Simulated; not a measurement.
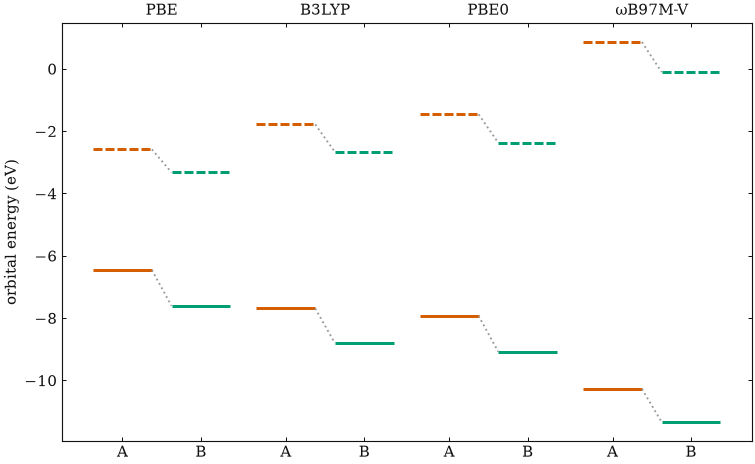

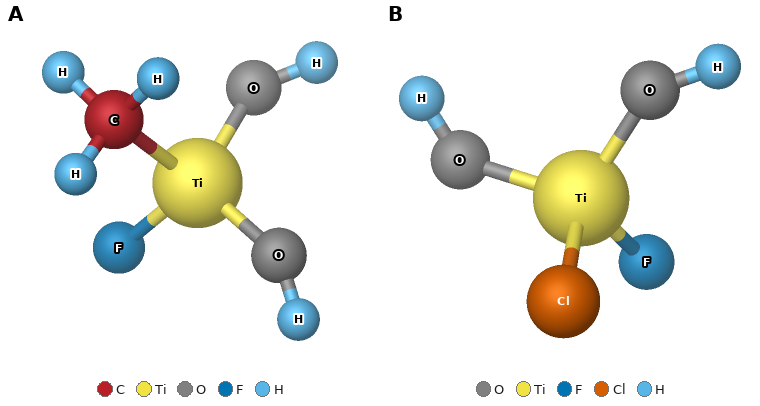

One change: A, CH₅FO₂Ti (SMILES [CH3][Ti]([OH])([OH])[F]), becomes B, TiH₂O₂ClF (SMILES [OH][Ti]([OH])([F])[Cl]). CH₃ on Ti is replaced by Cl. HOMO (solid) and LUMO (dashed) computed in def2-TZVPP at PBE0-D4/def2-TZVP geometries, both minima by their frequencies, gas phase. Empty levels above zero depend strongly on the basis.

### What does the change do to HOMO and LUMO?

PBE: the HOMO falls by 1.15 eV, the LUMO falls by 0.74 eV, and the separation goes from 3.87 to 4.28 eV. B3LYP: the HOMO falls by 1.11 eV, the LUMO falls by 0.88 eV, and the separation goes from 5.90 to 6.14 eV. PBE0: the HOMO falls by 1.15 eV, the LUMO falls by 0.91 eV, and the separation goes from 6.47 to 6.71 eV. ωB97M-V: the HOMO falls by 1.06 eV, the LUMO falls by 0.96 eV, and the separation goes from 11.14 to 11.23 eV.

### Do the functionals agree on the effect?

They agree on the direction for both levels; the HOMO shift lies between −1.15 and −1.06 eV and the LUMO shift between −0.96 and −0.74 eV, while the separations themselves differ by up to 7.3 eV between functionals.
